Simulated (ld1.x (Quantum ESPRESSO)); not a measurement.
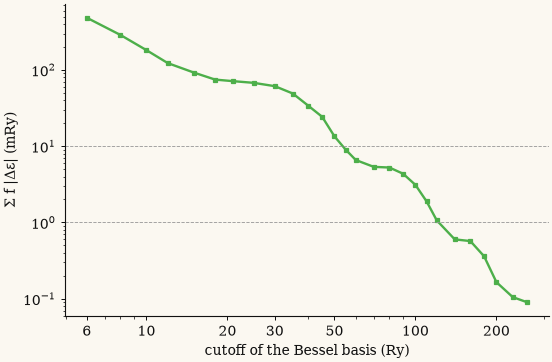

The pseudo-atom Hamiltonian at the reference potential is diagonalised in spherical Bessel functions (20 bohr box) up to the cutoff. Curve: occupation-weighted sum of the valence levels' distances from their values at 400 Ry.

- Cutoffs for 10 and 1 mRy in the occupation-weighted sum of levels: 55 Ry and 140 Ry, on the ladder of cutoffs that was run.
- Error at 35 Ry: about 49 mRy.

# Run report: S, pseudopotential generation

Sulfur (S, Z = 16), core [Ne], reference valence 3s1.5 3p4.5, valence charge 6. Computed at this level: TM potential, revPBE, scalar-relativistic, made with ld1.x (Quantum ESPRESSO) 7.5.

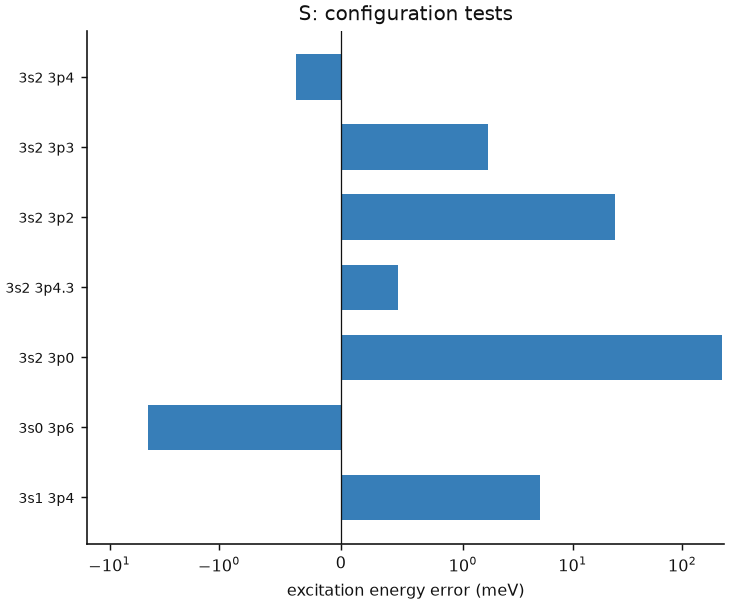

Errors, all-electron minus pseudo, of the energies of valence configurations relative to the unpolarised reference 3s1.5 3p4.5.

- Worst configuration: 3s2 3p0 (charge +4): the error is +229 meV on an all-electron energy of +109.62 eV relative to the reference, or 0.21 %.
- Configurations within 10 meV and within 50 meV: 5 and 6 of 7.

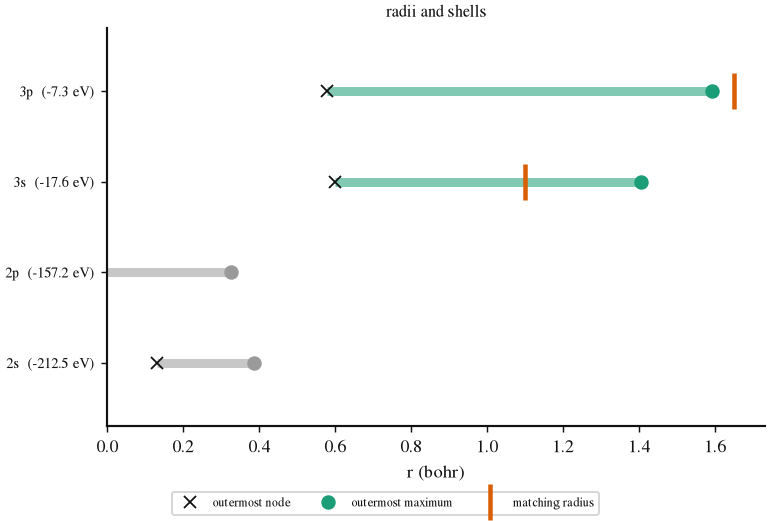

Outer shells of the all-electron reference atom: each bar runs from the outermost node (or the nucleus) to the outermost maximum of u(r); the tick is the radius chosen for the pseudo-wave. Shells without a tick have no pseudo-wave of their own. Levels, nodes and maxima are from ld1.x, scalar-relativistic.

- Radii against the shells: 3s: 1.10 bohr, between node and maximum; 3p: 1.65 bohr, outside the maximum.

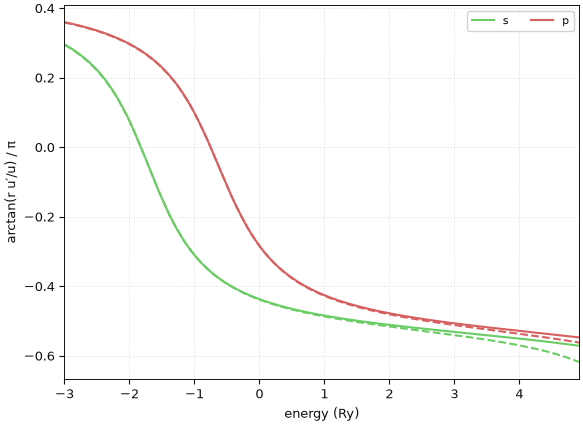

Unwrapped phase arctan(r u′/u) in units of π against energy, all-electron (solid) and pseudo (dashed); the pseudo phase is matched to the all-electron one at the reference energy. Here u = r R(r).

- Poles, where the radial function vanishes at the test radius: s: all-electron at 1.5 Ry, pseudo at 1.4 Ry; p: all-electron at 2.7 Ry, pseudo at 2.6 Ry.
- Ghost states: the plot shows none: the two phases stay within 0.15 rad of each other in all channels drawn. The separate test gives: no ghost state below the valence levels in the p, s, d, f channels.
- First channel to depart above its reference energy: the s channel: its phase error passes 0.05 rad 5.0 Ry above its reference energy, while p stays within 0.05 rad to the top of the range.
- Range over which the phases agree within 0.05 rad: s: up to about 3.7 Ry; p: over the whole range drawn.

Input and output of the run follow.

Input file:
```
 &input
   title='S', zed=16., rel=1, dft='REVPBE', iswitch=3,
   config='[Ne] 3s1.5 3p4.5',
   nld=2, rlderiv=1.80, eminld=-3.0, emaxld=5.0, deld=0.02
 /
 &inputp
   pseudotype=2, tm=.true., lloc=0,
   nlcc=.true.,
   file_pseudopw='S.UPF', file_wfcaegen='ae.wfc', file_wfcncgen='nc.wfc', file_beta='beta', file_chi='chi'
 /
2
3P  2  1   4.50   0.00  1.65  1.65  0.0
3S  1  0   1.50   0.00  1.10  1.10  0.0
 &test
   configts(1)='3s1.5 3p4.5'
 /
```

Input of the test run:
```
 &input
   title='S', zed=16., rel=1, dft='REVPBE', iswitch=2,
   config='[Ne] 3s1.5 3p4.5'
 /
 &test
   file_pseudo='S.UPF', nconf=8,
   configts(1)='3s1.5 3p4.5',
   configts(2)='3s2 3p4',
   configts(3)='3s2 3p3',
   configts(4)='3s2 3p2',
   configts(5)='3s2 3p4.3',
   configts(6)='3s2 3p0',
   configts(7)='3s0 3p6',
   configts(8)='3s1 3p4'
 /
```

Run as:
```bash
ld1.x < S.in > S.out
```

Output:
```
     Program LD1 v.7.5
     --------------------------- All-electron run ----------------------------

     S
     scalar relativistic calculation

     atomic number is 16.00
     dft =REVPBE   lsd =0 sic =0 latt =0  beta=0.20 tr2=1.0E-14
     Exchange-correlation= REVPBE
                           (   1   4   4   4   0   0   0)
     mesh =1151 r(mesh) =  99.72449 a.u. xmin = -7.00 dx = 0.01250
     1 Ry =  13.60569312 eV, c = 137.03599908

     n l     nl                  e(Ry)          e(Ha)          e(eV)
     1 0     1S 1( 2.00)      -176.9197       -88.4598     -2407.1151
     2 0     2S 1( 2.00)       -15.6219        -7.8110      -212.5472
     2 1     2P 1( 6.00)       -11.5529        -5.7765      -157.1857
     3 0     3S 1( 1.50)        -1.2918        -0.6459       -17.5761
     3 1     3P 1( 4.50)        -0.5336        -0.2668        -7.2603

     final scf error:  6.5E-15 reached in  22 iterations

     Etot =    -797.919182 Ry,    -398.959591 Ha,  -10856.243532 eV

     Ekin =     800.952679 Ry,     400.476340 Ha,   10897.516362 eV
     Encl =   -1901.661016 Ry,    -950.830508 Ha,  -25873.416209 eV
     Eh   =     353.883076 Ry,     176.941538 Ha,    4814.824530 eV
     Exc  =     -51.093921 Ry,     -25.546961 Ha,    -695.168215 eV

     normalization and overlap integrals

     s(1S/1S) =  1.000000  <r> =   0.0968  <r2> =    0.0126  r(max) =   0.0633
     s(2S/2S) =  1.000000  <r> =   0.4786  <r2> =    0.2725  r(max) =   0.3877
     s(2P/2P) =  1.000000  <r> =   0.4423  <r2> =    0.2445  r(max) =   0.3254
     s(3S/3S) =  1.000000  <r> =   1.6892  <r2> =    3.3171  r(max) =   1.4048
     s(3P/3P) =  1.000000  <r> =   2.0520  <r2> =    5.0675  r(max) =   1.5919

     ------------------------ End of All-electron run ------------------------

     --------------------- Generating NC pseudopotential ---------------------

      Generating local pot.: lloc=0, matching radius rcloc =   1.1000

      Computing core charge for nlcc:

       r > 0.88 : true rho core
       r < 0.88 : rho core = a sin(br)/r    a=   5.49  b=   3.06

      Integrated core pseudo-charge :   2.03

      Wfc   3P  rcut= 1.653  Using Troullier-Martins method

     ------------------- End of pseudopotential generation -------------------

     --------------------------- All-electron run ----------------------------

     S
     scalar relativistic calculation

     atomic number is 16.00
     dft =REVPBE   lsd =0 sic =0 latt =0  beta=0.20 tr2=1.0E-14
     Exchange-correlation= REVPBE
                           (   1   4   4   4   0   0   0)
     mesh =1151 r(mesh) =  99.72449 a.u. xmin = -7.00 dx = 0.01250
     1 Ry =  13.60569312 eV, c = 137.03599908

     n l     nl                  e(Ry)          e(Ha)          e(eV)
     1 0     1S 1( 2.00)      -176.9197       -88.4598     -2407.1151
     2 0     2S 1( 2.00)       -15.6219        -7.8110      -212.5472
     2 1     2P 1( 6.00)       -11.5529        -5.7765      -157.1857
     3 0     3S 1( 1.50)        -1.2918        -0.6459       -17.5761
     3 1     3P 1( 4.50)        -0.5336        -0.2668        -7.2603

     final scf error:  6.5E-15 reached in  22 iterations

     Etot =    -797.919182 Ry,    -398.959591 Ha,  -10856.243532 eV

     Ekin =     800.952679 Ry,     400.476340 Ha,   10897.516362 eV
     Encl =   -1901.661016 Ry,    -950.830508 Ha,  -25873.416209 eV
     Eh   =     353.883076 Ry,     176.941538 Ha,    4814.824530 eV
     Exc  =     -51.093921 Ry,     -25.546961 Ha,    -695.168215 eV

     normalization and overlap integrals

     s(1S/1S) =  1.000000  <r> =   0.0968  <r2> =    0.0126  r(max) =   0.0633
     s(2S/2S) =  1.000000  <r> =   0.4786  <r2> =    0.2725  r(max) =   0.3877
     s(2P/2P) =  1.000000  <r> =   0.4423  <r2> =    0.2445  r(max) =   0.3254
     s(3S/3S) =  1.000000  <r> =   1.6892  <r2> =    3.3171  r(max) =   1.4048
     s(3P/3P) =  1.000000  <r> =   2.0520  <r2> =    5.0675  r(max) =   1.5919

     ------------------------ End of All-electron run ------------------------

     Computing logarithmic derivative in   1.79262
     Computing logarithmic derivative in   1.79262
     Computing the partial wave expansion
       no projector for channel:   0
     R is outside the sphere for l=    1 j= 0.00

     ---------------------- Testing the pseudopotential ----------------------

     S
     scalar relativistic calculation

     atomic number is 16.00   valence charge is  6.00
     dft =REVPBE   lsd =0 sic =0 latt =0  beta=0.20 tr2=1.0E-14
     mesh =1151 r(mesh) =  99.72449 xmin = -7.00 dx = 0.01250

     n l     nl             e AE (Ry)        e PS (Ry)    De AE-PS (Ry)
     1 0     3S   1( 1.50)       -1.29182       -1.29182       -0.00000
     2 1     3P   1( 4.50)       -0.53362       -0.53363        0.00000

     eps = 9.4E-15  iter = 10

     Etot =    -797.919182 Ry,    -398.959591 Ha,  -10856.243532 eV
     Etotps =   -22.722306 Ry,     -11.361153 Ha,    -309.152723 eV

     Ekin =       7.610479 Ry,       3.805240 Ha,     103.545846 eV
     Encl =     -38.648328 Ry,     -19.324164 Ha,    -525.837292 eV
     Ehrt =      16.638970 Ry,       8.319485 Ha,     226.384720 eV
     Ecxc =      -7.354090 Ry,      -3.677045 Ha,    -100.057487 eV
     (Ecc =      -2.871418 Ry,      -1.435709 Ha,     -39.067636 eV)
     Epseu=      -0.969338 Ry,      -0.484669 Ha,     -13.188509 eV

     ---------------------- End of pseudopotential test ----------------------
```

Output of the test run (extracts):
```
     ---------------------- Testing the pseudopotential ----------------------

     S
     scalar relativistic calculation

     atomic number is 16.00   valence charge is  6.00
     dft =REVPBE   lsd =0 sic =0 latt =0  beta=0.20 tr2=1.0E-14
     mesh =1151 r(mesh) =  99.72449 xmin = -7.00 dx = 0.01250

     n l     nl             e AE (Ry)        e PS (Ry)    De AE-PS (Ry)
     1 0     3S   1( 1.50)       -1.29182       -1.29182       -0.00000
     2 1     3P   1( 4.50)       -0.53362       -0.53363        0.00000

     eps = 9.8E-15  iter = 10

     Etot =    -797.919182 Ry,    -398.959591 Ha,  -10856.243533 eV
     Etotps =   -22.722306 Ry,     -11.361153 Ha,    -309.152721 eV

     Ekin =       7.610479 Ry,       3.805240 Ha,     103.545847 eV
     Encl =     -38.648328 Ry,     -19.324164 Ha,    -525.837292 eV
     Ehrt =      16.638970 Ry,       8.319485 Ha,     226.384720 eV
     Ecxc =      -7.354090 Ry,      -3.677045 Ha,    -100.057487 eV
     (Ecc =      -2.871418 Ry,      -1.435709 Ha,     -39.067636 eV)
     Epseu=      -0.969338 Ry,      -0.484669 Ha,     -13.188509 eV

     ---------------------- End of pseudopotential test ----------------------

     ---------------------- Testing the pseudopotential ----------------------

     S
     scalar relativistic calculation

     atomic number is 16.00   valence charge is  6.00
     dft =REVPBE   lsd =0 sic =0 latt =0  beta=0.20 tr2=1.0E-14
     mesh =1151 r(mesh) =  99.72449 xmin = -7.00 dx = 0.01250

     n l     nl             e AE (Ry)        e PS (Ry)    De AE-PS (Ry)
     1 0     3S   1( 2.00)       -1.26654       -1.26654       -0.00000
     2 1     3P   1( 4.00)       -0.51287       -0.51300        0.00013

     eps = 1.6E-15  iter = 13

     Etot =    -798.297155 Ry,    -399.148578 Ha,  -10861.386115 eV
     Etotps =   -23.100252 Ry,     -11.550126 Ha,    -314.294935 eV
     dEtot_ae =      -0.377973 Ry
     dEtot_ps =      -0.377946 Ry,   Delta E=      -0.000027 Ry

     Ekin =       7.236843 Ry,       3.618421 Ha,      98.462259 eV
     Encl =     -38.881312 Ry,     -19.440656 Ha,    -529.007194 eV
     Ehrt =      16.779923 Ry,       8.389961 Ha,     228.302483 eV
     Ecxc =      -7.396983 Ry,      -3.698491 Ha,    -100.641076 eV
     (Ecc =      -2.871418 Ry,      -1.435709 Ha,     -39.067636 eV)
     Epseu=      -0.838723 Ry,      -0.419361 Ha,     -11.411407 eV

     ---------------------- End of pseudopotential test ----------------------

     ---------------------- Testing the pseudopotential ----------------------

     S
     scalar relativistic calculation

     atomic number is 16.00   valence charge is  6.00
     dft =REVPBE   lsd =0 sic =0 latt =0  beta=0.20 tr2=1.0E-14
     mesh =1151 r(mesh) =  99.72449 xmin = -7.00 dx = 0.01250

     n l     nl             e AE (Ry)        e PS (Ry)    De AE-PS (Ry)
     1 0     3S   1( 2.00)       -2.02981       -2.02865       -0.00116
     2 1     3P   1( 3.00)       -1.23282       -1.23207       -0.00075

     eps = 1.1E-15  iter =  9

     Etot =    -797.434072 Ry,    -398.717036 Ha,  -10849.643276 eV
     Etotps =   -22.237320 Ry,     -11.118660 Ha,    -302.554158 eV
     dEtot_ae =       0.485110 Ry
     dEtot_ps =       0.484985 Ry,   Delta E=       0.000124 Ry

     Ekin =       6.605624 Ry,       3.302812 Ha,      89.874090 eV
     Encl =     -33.862219 Ry,     -16.931109 Ha,    -460.718959 eV
     Ehrt =      12.559658 Ry,       6.279829 Ha,     170.882851 eV
     Ecxc =      -6.775288 Ry,      -3.387644 Ha,     -92.182493 eV
     (Ecc =      -2.871418 Ry,      -1.435709 Ha,     -39.067636 eV)
     Epseu=      -0.765095 Ry,      -0.382547 Ha,     -10.409647 eV

     ---------------------- End of pseudopotential test ----------------------

     ---------------------- Testing the pseudopotential ----------------------

     S
     scalar relativistic calculation

     atomic number is 16.00   valence charge is  6.00
     dft =REVPBE   lsd =0 sic =0 latt =0  beta=0.20 tr2=1.0E-14
     mesh =1151 r(mesh) =  99.72449 xmin = -7.00 dx = 0.01250

     n l     nl             e AE (Ry)        e PS (Ry)    De AE-PS (Ry)
     1 0     3S   1( 2.00)       -2.89470       -2.89101       -0.00369
     2 1     3P   1( 2.00)       -2.05481       -2.05171       -0.00310

     eps = 1.6E-15  iter =  9

     Etot =    -795.797837 Ry,    -397.898918 Ha,  -10827.381157 eV
     Etotps =   -20.602764 Ry,     -10.301382 Ha,    -280.314882 eV
     dEtot_ae =       2.121345 Ry
     dEtot_ps =       2.119542 Ry,   Delta E=       0.001803 Ry

     Ekin =       5.573962 Ry,       2.786981 Ha,      75.837617 eV
     Encl =     -28.080830 Ry,     -14.040415 Ha,    -382.059160 eV
     Ehrt =       8.578846 Ry,       4.289423 Ha,     116.721141 eV
     Ecxc =      -6.056404 Ry,      -3.028202 Ha,     -82.401570 eV
     (Ecc =      -2.871418 Ry,      -1.435709 Ha,     -39.067636 eV)
     Epseu=      -0.618338 Ry,      -0.309169 Ha,      -8.412910 eV

     ---------------------- End of pseudopotential test ----------------------

     ---------------------- Testing the pseudopotential ----------------------

     S
     scalar relativistic calculation

     atomic number is 16.00   valence charge is  6.00
     dft =REVPBE   lsd =0 sic =0 latt =0  beta=0.20 tr2=1.0E-14
     mesh =1151 r(mesh) =  99.72449 xmin = -7.00 dx = 0.01250

     n l     nl             e AE (Ry)        e PS (Ry)    De AE-PS (Ry)
     1 0     3S   1( 2.00)       -1.06321       -1.06335        0.00014
     2 1     3P   1( 4.30)       -0.32199       -0.32219        0.00019

     eps = 6.3E-15  iter = 14

     Etot =    -798.422037 Ry,    -399.211018 Ha,  -10863.085211 eV
     Etotps =   -23.225194 Ry,     -11.612597 Ha,    -315.994858 eV
     dEtot_ae =      -0.502854 Ry
     dEtot_ps =      -0.502888 Ry,   Delta E=       0.000034 Ry

     Ekin =       7.348142 Ry,       3.674071 Ha,      99.976568 eV
     Encl =     -40.194550 Ry,     -20.097275 Ha,    -546.874712 eV
     Ehrt =      18.026737 Ry,       9.013368 Ha,     245.266248 eV
     Ecxc =      -7.556107 Ry,      -3.778054 Ha,    -102.806077 eV
     (Ecc =      -2.871418 Ry,      -1.435709 Ha,     -39.067636 eV)
     Epseu=      -0.849415 Ry,      -0.424708 Ha,     -11.556885 eV

     ---------------------- End of pseudopotential test ----------------------

     ---------------------- Testing the pseudopotential ----------------------

     S
     scalar relativistic calculation

     atomic number is 16.00   valence charge is  6.00
     dft =REVPBE   lsd =0 sic =0 latt =0  beta=0.20 tr2=1.0E-14
     mesh =1151 r(mesh) =  99.72449 xmin = -7.00 dx = 0.01250

     n l     nl             e AE (Ry)        e PS (Ry)    De AE-PS (Ry)
     1 0     3S   1( 2.00)       -4.84058       -4.82749       -0.01308  !
     2 1     3P   1( 0.00)       -3.92305       -3.90955       -0.01350  !

     eps = 8.0E-17  iter = 10

     Etot =    -789.862011 Ry,    -394.931005 Ha,  -10746.620130 eV
     Etotps =   -14.681935 Ry,      -7.340967 Ha,    -199.757898 eV
     dEtot_ae =       8.057171 Ry
     dEtot_ps =       8.040371 Ry,   Delta E=       0.016800 Ry

     Ekin =       2.284783 Ry,       1.142391 Ha,      31.086055 eV
     Encl =     -14.920550 Ry,      -7.460275 Ha,    -203.004425 eV
     Ehrt =       2.437827 Ry,       1.218913 Ha,      33.168322 eV
     Ecxc =      -4.483994 Ry,      -2.241997 Ha,     -61.007850 eV
     (Ecc =      -2.871418 Ry,      -1.435709 Ha,     -39.067636 eV)

     ---------------------- End of pseudopotential test ----------------------

     ---------------------- Testing the pseudopotential ----------------------

     S
     scalar relativistic calculation

     atomic number is 16.00   valence charge is  6.00
     dft =REVPBE   lsd =0 sic =0 latt =0  beta=0.20 tr2=1.0E-14
     mesh =1151 r(mesh) =  99.72449 xmin = -7.00 dx = 0.01250

     n l     nl             e AE (Ry)        e PS (Ry)    De AE-PS (Ry)
     1 0     3S   1( 0.00)       -1.36218       -1.36230        0.00012
     2 1     3P   1( 6.00)       -0.59177       -0.59145       -0.00032

     eps = 9.0E-15  iter = 12

     Etot =    -796.772506 Ry,    -398.386253 Ha,  -10840.642205 eV
     Etotps =   -21.575304 Ry,     -10.787652 Ha,    -293.546961 eV
     dEtot_ae =       1.146676 Ry
     dEtot_ps =       1.147002 Ry,   Delta E=      -0.000326 Ry

     Ekin =       8.788113 Ry,       4.394056 Ha,     119.568362 eV
     Encl =     -37.992987 Ry,     -18.996494 Ha,    -516.920926 eV
     Ehrt =      16.258913 Ry,       8.129457 Ha,     221.213786 eV
     Ecxc =      -7.237322 Ry,      -3.618661 Ha,     -98.468787 eV
     (Ecc =      -2.871418 Ry,      -1.435709 Ha,     -39.067636 eV)
     Epseu=      -1.392020 Ry,      -0.696010 Ha,     -18.939397 eV

     ---------------------- End of pseudopotential test ----------------------

     ---------------------- Testing the pseudopotential ----------------------

     S
     scalar relativistic calculation

     atomic number is 16.00   valence charge is  6.00
     dft =REVPBE   lsd =0 sic =0 latt =0  beta=0.20 tr2=1.0E-14
     mesh =1151 r(mesh) =  99.72449 xmin = -7.00 dx = 0.01250

     n l     nl             e AE (Ry)        e PS (Ry)    De AE-PS (Ry)
     1 0     3S   1( 1.00)       -2.07826       -2.07719       -0.00107
     2 1     3P   1( 4.00)       -1.27516       -1.27418       -0.00098

     eps = 2.2E-15  iter = 10

     Etot =    -796.633984 Ry,    -398.316992 Ha,  -10838.757513 eV
     Etotps =   -21.437473 Ry,     -10.718737 Ha,    -291.671684 eV
     dEtot_ae =       1.285199 Ry
     dEtot_ps =       1.284832 Ry,   Delta E=       0.000366 Ry

     Ekin =       7.418904 Ry,       3.709452 Ha,     100.939327 eV
     Encl =     -33.426644 Ry,     -16.713322 Ha,    -454.792666 eV
     Ehrt =      12.322156 Ry,       6.161078 Ha,     167.651471 eV
     Ecxc =      -6.690977 Ry,      -3.345488 Ha,     -91.035378 eV
     (Ecc =      -2.871418 Ry,      -1.435709 Ha,     -39.067636 eV)
     Epseu=      -1.060912 Ry,      -0.530456 Ha,     -14.434439 eV

     ---------------------- End of pseudopotential test ----------------------
```

Results in brief:

- outcome: generated
- cutoffs needed: 55 Ry and 140 Ry (the cutoffs, on a coarse ladder, from which the occupation-weighted sum of valence levels, in a spherical-Bessel basis at the reference potential, stays within 10 and 1 mRy of its value at 400 Ry); ghost states and empty shells don't enter this sum
- ghost test: no ghost state below the valence levels in the p, s, d, f channels (spherical-Bessel basis up to 400 Ry, 20 bohr box)
- largest excitation error: +229 meV (all-electron minus pseudo) for 3s2 3p0, out of 7 test configurations
- range over which the phases arctan(r u′/u) at the test radius agree within 0.05 rad (a looser test near the poles than one of phase shifts): s: up to about 3.7 Ry; p: over the whole range computed
- hardware: 1 CPU thread, shared host
- wall time: 0.69 s
